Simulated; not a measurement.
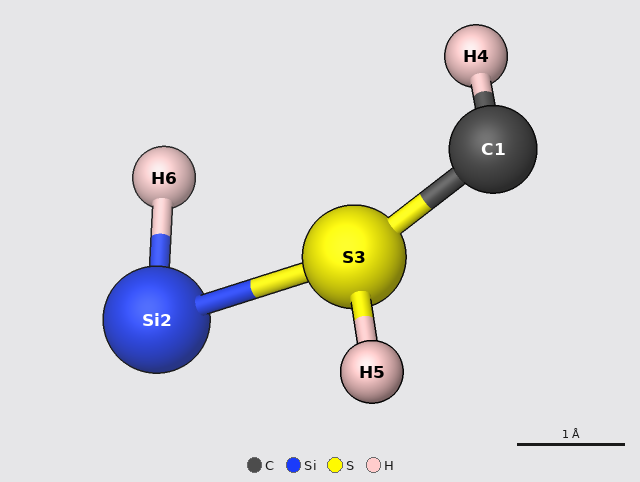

The species has charge −1 and is a spin singlet. The computed structure is the end point of a PBE-D4/def2-SVPD optimisation. No frequency run is at hand to confirm it as a minimum.

What are the angles S3–C1–H4, S3–Si2–H6, C1–S3–Si2, C1–S3–H5, Si2–S3–H5?

```csv
angle,degrees
S3–C1–H4,102.8
S3–Si2–H6,89.2
C1–S3–Si2,155.2
C1–S3–H5,104.2
Si2–S3–H5,100.6
```

Cost: the run behind this (6 atoms in its input) took 9.5 s on 2 threads of Arm Neoverse V1. The host was shared, so the time is rough. The program was a development build.
